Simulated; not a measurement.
# Calculations on C2H6S2

## 1. Relaxation

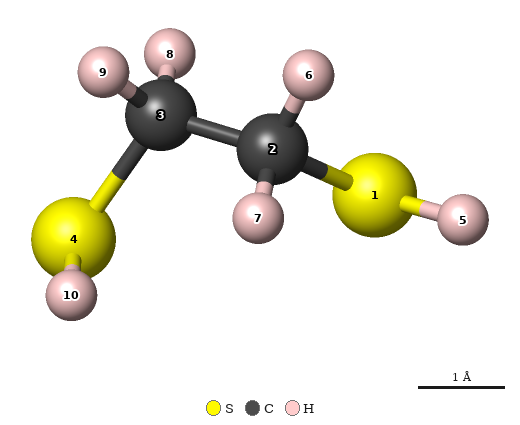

C2H6S2, before the relaxation. Style: ball-and-stick. Shown face on.

The run was meant to prepare an end point of a later path (torsion) calculation, from a guessed geometry; whether the relaxed structure still is that end point isn't judged here.

Computed with RKS PBE/STO-3G.

Input file:
```yaml
crystal:
  periodic: [false, false, false]
  atoms:
    - { symbol: S, position_ang: [-1.6163, 0.3517, -1.0509] }
    - { symbol: C, position_ang: [-0.3323, 0.5527, 0.1622] }
    - { symbol: C, position_ang: [0.2516, -0.782, 0.5561] }
    - { symbol: S, position_ang: [1.3612, -1.5465, -0.744] }
    - { symbol: H, position_ang: [-1.9218, 1.6999, -1.1974] }
    - { symbol: H, position_ang: [-0.7621, 1.0486, 1.0472] }
    - { symbol: H, position_ang: [0.4612, 1.2383, -0.2257] }
    - { symbol: H, position_ang: [-0.4496, -1.4743, 0.8823] }
    - { symbol: H, position_ang: [0.9531, -0.6061, 1.4676] }
    - { symbol: H, position_ang: [2.1382, -0.5334, -0.8945] }
basis:
  gaussian: { orbitals: STO-3G }
hamiltonian:
  xc: pbe
relax:
  f_tol: 0.015
  max_steps: 40
```

Command:
```bash
dft run input.yaml --threads 1 --pin off --max-ram 2048MiB --backend cpu --events-out ev --progress --plain --runs-dir out
```

Q: Where does the relaxation end?

A: The largest move after the best rigid fit is that of S1, 0.20 Å. By element the largest moves are S 0.20 Å, H 0.15 Å, C 0.09 Å. Near-neighbour distances that change, for instance: S4–H10 1.286 → 1.371 Å, C3–H8 1.038 → 1.109 Å, S1–C2 1.778 → 1.839 Å, C2–C3 1.509 → 1.565 Å. Among the angles between lasting bonds that change: S4–C3–H9 104.4° → 110.9°, C2–C3–H8 114.2° → 109.0°, S4–C3–H8 110.3° → 106.4°. Over 8 accepted moves (9 points after the start) the energy falls by 0.510 eV. Largest force component: 5.5 eV/Å at the start, 0.0084 eV/Å at the end. The line search rejected the trial step at point 7 of the run, counted from 0. The run took 72 s on 1 thread of Intel(R) Xeon(R) Processor @ 2.50GHz (Skylake/Cascade Lake), with other jobs on the host, peak memory 0.11 GiB.

Final geometry:

```xyz
10

S    -1.5076    0.3592   -1.2192
C    -0.3279    0.5966    0.1718
C     0.3384   -0.7594    0.5807
S     1.2443   -1.6166   -0.7628
H    -1.9661    1.6506   -1.1547
H    -0.8514    1.0086    1.0630
H     0.4688    1.3241   -0.1022
H    -0.4494   -1.4606    0.9236
H     1.0048   -0.5682    1.4505
H     2.1293   -0.5854   -0.9478
```

After the run, drawn alike:

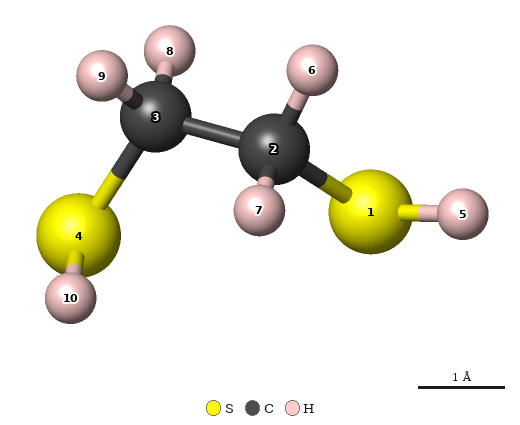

Limits of the set-up: STO-3G is a minimal basis, so the numbers are rough.

## 2. Relaxation

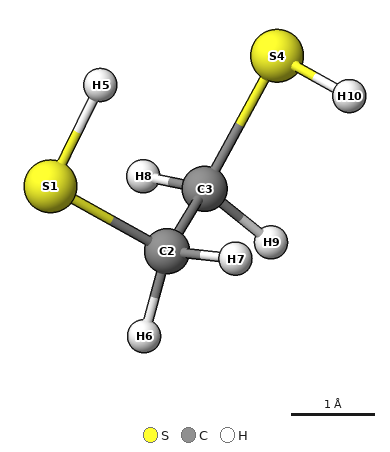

Starting structure of C2H6S2. The picture is a ball-and-stick view, seen from a free direction.

The run was meant to prepare an end point of a later path (torsion) calculation, from a guessed geometry; whether the relaxed structure still is that end point isn't judged here.

Computed with RKS PBE/STO-3G.

Input file:
```yaml
crystal:
  periodic: [false, false, false]
  atoms:
    - { symbol: S, position_ang: [-1.6163, 0.3517, -1.0509] }
    - { symbol: C, position_ang: [-0.3323, 0.5527, 0.1622] }
    - { symbol: C, position_ang: [0.78759, 1.41023, -0.37445] }
    - { symbol: S, position_ang: [0.37075, 3.23215, -0.48744] }
    - { symbol: H, position_ang: [-1.9218, 1.6999, -1.1974] }
    - { symbol: H, position_ang: [0.05487, -0.4435, 0.42971] }
    - { symbol: H, position_ang: [-0.75409, 0.98687, 1.10228] }
    - { symbol: H, position_ang: [1.18694, 1.07658, -1.27255] }
    - { symbol: H, position_ang: [1.66636, 1.36148, 0.38664] }
    - { symbol: H, position_ang: [-0.01039, 3.37607, 0.7319] }
basis:
  gaussian: { orbitals: STO-3G }
hamiltonian:
  xc: pbe
relax:
  f_tol: 0.015
  max_steps: 40
```

Run as
```bash
dft run input.yaml --threads 1 --pin off --max-ram 2048MiB --backend cpu --events-out ev --progress --plain --runs-dir out
```

> Predict the outcome.

After 6 accepted moves (7 points after the start) the energy has fallen by 13.3 kcal/mol. Largest force component: 4.9 eV/Å at the start, 0.012 eV/Å at the end. The line search rejected the trial step at point 6 of the run, counted from 0. The atom that moves furthest after the best rigid fit is H5 (0.37 Å). Largest moves by element: H 0.37 Å, S 0.26 Å, C 0.08 Å. Among the contacts that change: S4–H10 1.286 → 1.373 Å, C3–H8 1.038 → 1.109 Å, C2–C3 1.509 → 1.573 Å, C3–H9 1.164 → 1.111 Å. Bond angles that change, for instance: C2–S1–H5 96.9° → 89.2°, S4–C3–H9 104.4° → 110.6°, C2–C3–H8 114.2° → 109.4°. Among other motions, groups turn about S1–C2 by about 25°.

The structure at the end:

```xyz
10

S    -1.7935    0.4976   -0.9349
C    -0.3515    0.4921    0.1916
C     0.8010    1.4427   -0.2997
S     0.2396    3.1511   -0.6769
H    -1.5810    1.8496   -1.1672
H     0.0518   -0.5397    0.2598
H    -0.6387    0.7942    1.2248
H     1.2304    1.0451   -1.2417
H     1.6136    1.4570    0.4584
H    -0.1401    3.4145    0.6157
```

After the run, drawn alike:

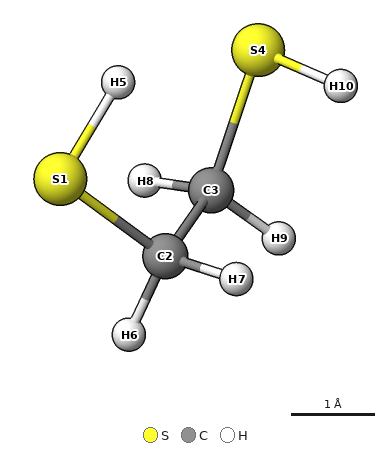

Limits of the set-up: STO-3G is a minimal basis, so the numbers are rough.

## 3. Path

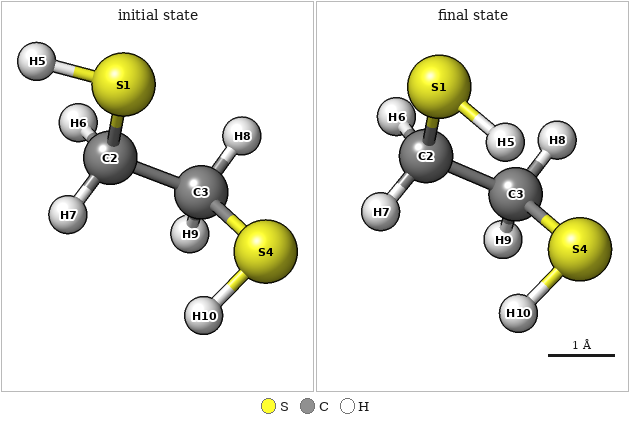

The two relaxed end points of a path for C₂H₆S₂. The picture is a ball-and-stick view, seen from a free direction.

Level of theory: RKS PBE/STO-3G.

Set-up: 7 movable images; climbing image; force threshold 0.03 eV/Å; iteration limit 45.

Start:
```xyz
10

S    -1.5082    0.3585   -1.2187
C    -0.3280    0.5966    0.1717
C     0.3388   -0.7591    0.5809
S     1.2442   -1.6167   -0.7627
H    -1.9668    1.6498   -1.1545
H    -0.8511    1.0088    1.0630
H     0.4686    1.3242   -0.1029
H    -0.4488   -1.4603    0.9244
H     1.0056   -0.5675    1.4503
H     2.1289   -0.5854   -0.9485
```

End:
```xyz
10

S    -1.6199    0.9355   -0.9106
C    -0.3658    0.8012    0.4152
C     0.2185   -0.6529    0.5473
S     0.8289   -1.3510   -1.0389
H    -0.8878    0.0302   -1.6666
H    -0.8305    1.0804    1.3837
H     0.4811    1.5058    0.2497
H    -0.5780   -1.3396    0.8994
H     1.0252   -0.6565    1.3118
H     1.8115   -0.4042   -1.1882
```

> What barrier does the band find between them, and by what path?

The energy climbs by 0.038 eV to image 3 and then falls by 0.174 eV, so the end point sits at −0.136 eV. The motion is a rotation about the S1–C2 bond by about 150°. No bond forms or breaks between the ends. The band converged in 7 iterations, with a climbing image at the top. At the top, the vibrational analysis gives one imaginary mode (193i cm⁻¹), as a transition state must have.

Energies of the converged images:

| image | path (Å) | E (eV) |
| --- | --- | --- |
| 0 | 0.00 | 0.000 |
| 1 | 0.33 | 0.009 |
| 2 | 0.67 | 0.028 |
| 3 | 1.00 | 0.038 |
| 4 | 1.40 | 0.019 |
| 5 | 1.80 | -0.024 |
| 6 | 2.19 | -0.070 |
| 7 | 2.59 | -0.112 |
| 8 | 2.99 | -0.136 |

The geometry at the top of the path:

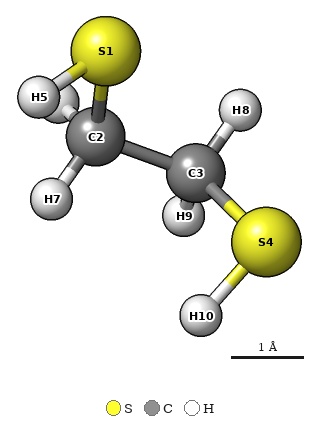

Limits of the set-up: STO-3G is a minimal basis, so the numbers are rough.
